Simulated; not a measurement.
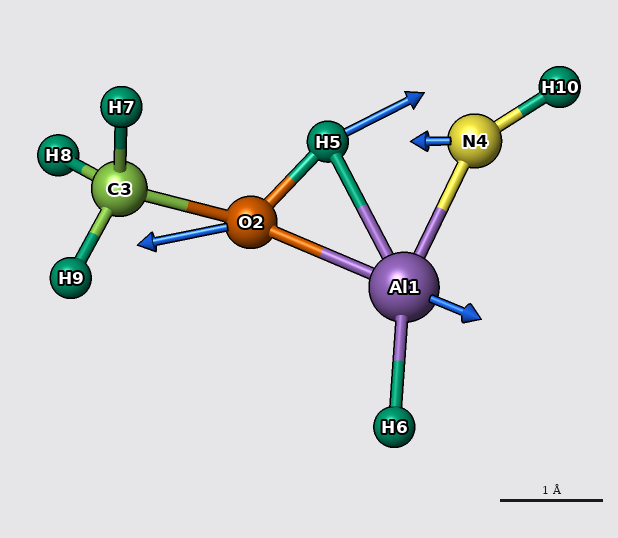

Arrows show the forces on the atoms, 0.7 Å of arrow for 1 eV/Å; forces under a tenth of the largest aren't drawn. Level of theory: PBE0-D4/def2-SVP.

> Which bond do the forces act along most?

O2–H5, now 1.118 Å: the forces push its atoms apart, so a first step downhill lengthens it.

List the force components in the frame of the picture (x right, y up, z towards the viewer), in eV/Å.

```tsv
atom	Fx	Fy	Fz
Al1	0.73	−0.30	0.37
O2	−1.29	−0.26	−0.24
C3	0.01	0.00	0.00
N4	−0.58	0.00	−0.16
H5	1.14	0.58	0.03
H6	0.00	−0.01	0.00
H7	0.01	0.00	0.00
H8	0.00	0.00	0.00
H9	−0.01	0.00	0.00
H10	0.00	0.00	0.00
```

Time and hardware: the PBE0-D4/def2-SVP run behind this (10 atoms in its input) took 40 s on 4 threads of Arm Neoverse V1. The host was shared, and the program was a development build.
